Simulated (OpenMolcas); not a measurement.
# UBHLYP/ANO-R3 (DKH1, RICD fitting) run of BBrF (SMILES F[B]Br)

What is the vertical doublet–quartet gap of BBrF at UBHLYP/ANO-R3 (DKH1, RICD fitting)? 

The results are computed with OpenMolcas 26.06.

### 1 The structure to begin with

BBrF has 3 atoms, charge 0, and is taken as a doublet. As SMILES, `F[B]Br`. The coordinates come from a GFN2-xTB relaxation.

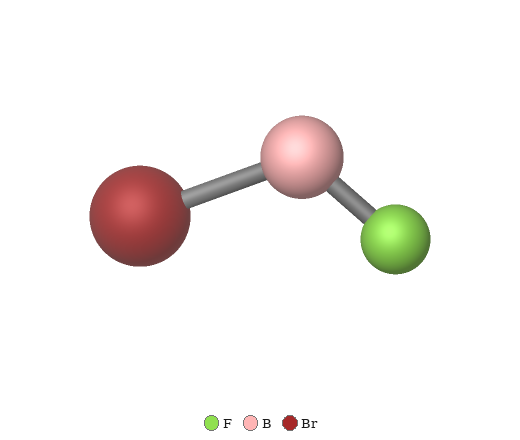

The structure, seen from a chosen angle (fluorine green, boron pink, bromine red).

### 2 Energy and forces at UBHLYP/ANO-R3 (DKH1, RICD fitting)

Input file job.inp:

```
&GATEWAY
  Coord
  3
  bohr
  F     -0.67355508     2.34516902    -0.12895491
  B      0.82178520     0.47585194     0.50682455
  Br    -0.14823012    -2.82102095    -0.37786964
  Basis
  ANO-R3
  Group
  NoSym
  RICD

&SEWARD
  Relativistic
  R01O00
  Expert

&SCF
  UHF
  Spin
  2
  KSDFT
  HYB_GGA_XC_BHANDHLYP
  PrOrbitals
  1 1

&ALASKA
```

Run with:

```
export MOLCAS_MEM=1860
pymolcas job.inp > job.log
```

The log of the run, shortened:

```text
--- Start Module: gateway ---
[...]
--- Stop Module: gateway /rc=_RC_ALL_IS_WELL_ ---
[...]
 ###    WARNING:  EXPERT option is ON!                                       ###
 ###############################################################################
               SEWARD will generate:
[...]
      Basis functions          162
[...]
--- Start Module: scf ---
[...]
       Convergence after  12 Iterations
[...]
::    Total KS-DFT energy                           -2738.0819475511
[...]
      Total spin, S                                     0.5015369854
[...]
      Total electronic charge=   49.000000
      Total            charge=   -0.000000
[...]
      Dipole Moment (debye):
      Origin of the operator (angstrom)=   -0.0750   -0.8397   -0.1297
                   X=  2.0213E-01               Y= -2.2544E-01               Z=  8.8796E-02           Total=  3.1554E-01
      Quadrupole Moment (debye*angstrom):
[...]
--- Stop Module: scf /rc=_RC_ALL_IS_WELL_ ---
[...]
--- Start Module: alaska ---
[...]
 *              Molecular gradients               *
 **************************************************
  Irreducible representation: a
 ------------------------------------------------------------------------------------------
                              X                       Y                       Z
 ------------------------------------------------------------------------------------------
  F1               -1.31407463797952E-02    6.08943154557195E-03   -6.66974691295952E-03
  B2                1.43433035175171E-02   -1.79471936611035E-02    6.09665540415349E-03
  BR3              -1.20255713775386E-03    1.18577621153264E-02    5.73091508698553E-04
 ------------------------------------------------------------------------------------------
--- Stop Module: alaska /rc=_RC_ALL_IS_WELL_ ---
[...]
```

It took 2 min on 1 thread of Arm Neoverse N1, shared host; peak memory 0.78 GiB.

### 3 The quartet, same level

Input file job.inp:

```
>>> EXPORT MOLCAS_PRINT=2

&GATEWAY
 Coord
 3
 bohr
 F     -0.67355508     2.34516902    -0.12895491
 B      0.82178520     0.47585194     0.50682455
 Br    -0.14823012    -2.82102095    -0.37786964
 Basis=ANO-R3
 Group=NoSym
 RICD

&SEWARD
 Relativistic=R01O00
 Expert

&SCF
 UHF
 Spin=4
 KSDFT=HYB_GGA_XC_BHANDHLYP
 PrOrbitals=1 1

&ALASKA
```

Run with:

```
export MOLCAS_MEM=1860
pymolcas job.inp > job.log
```

The log of the run, shortened:

```text
--- Start Module: gateway ---
[...]
--- Stop Module: gateway /rc=_RC_ALL_IS_WELL_ ---
[...]
 ###    WARNING:  EXPERT option is ON!                                       ###
 ###############################################################################
               SEWARD will generate:
[...]
      Basis functions          162
[...]
--- Start Module: scf ---
[...]
       Convergence after  19 Iterations
[...]
::    Total KS-DFT energy                           -2737.8614396709
[...]
      Total spin, S                                     1.5014847571
[...]
      Total electronic charge=   49.000000
      Total            charge=   -0.000000
[...]
      Dipole Moment (debye):
      Origin of the operator (angstrom)=   -0.0750   -0.8397   -0.1297
                   X= -7.9442E-01               Y= -3.8412E+00               Z= -8.4405E-01           Total=  4.0123E+00
      Quadrupole Moment (debye*angstrom):
[...]
--- Stop Module: scf /rc=_RC_ALL_IS_WELL_ ---
[...]
--- Start Module: alaska ---
[...]
 *              Molecular gradients               *
 **************************************************
  Irreducible representation: a
 ------------------------------------------------------------------------------------------
                              X                       Y                       Z
 ------------------------------------------------------------------------------------------
  F1                2.67730041124583E-02   -1.87130052041802E-02    1.29285068527847E-02
  B2               -5.24261553963559E-02   -4.57538292421344E-02   -3.39455485903901E-02
  BR3               2.56531512837332E-02    6.44668344465344E-02    2.10170417374709E-02
 ------------------------------------------------------------------------------------------
--- Stop Module: alaska /rc=_RC_ALL_IS_WELL_ ---
[...]
```

Wall time 2.8 min (1 thread of Arm Neoverse N1, shared host); peak memory 0.78 GiB.

### 4 Summary of results

Level: UBHLYP/ANO-R3 (DKH1, RICD fitting).

| quantity | value |
| --- | --- |
| doublet: total energy | -2738.08195 Eh |
| doublet: dipole moment | 0.32 D |
| doublet: HOMO energy (highest over α and β) | -8.09 eV |
| doublet: LUMO energy (lowest over α and β) | -1.67 eV |
| doublet: ⟨S²⟩ | 0.753 |
| doublet: largest force on an atom | 1.222 eV/Å |
| quartet: total energy | -2737.86144 Eh |
| quartet: dipole moment | 4.01 D |
| quartet: HOMO energy (highest over α and β) | -4.36 eV |
| quartet: ⟨S²⟩ | 3.756 |
| quartet: largest force on an atom | 3.981 eV/Å |
| vertical energy of the quartet above the doublet | 6.000 eV |

**Reading.** At this shape the quartet lies 6.00 eV (579 kJ/mol) above the doublet. The largest force (doublet) is 1.22 eV/Å: the shape isn't a stationary point for this species at this level. Mulliken charges (quartet) run from -0.27 on B2 to +0.48 on Br3; they depend strongly on the basis.
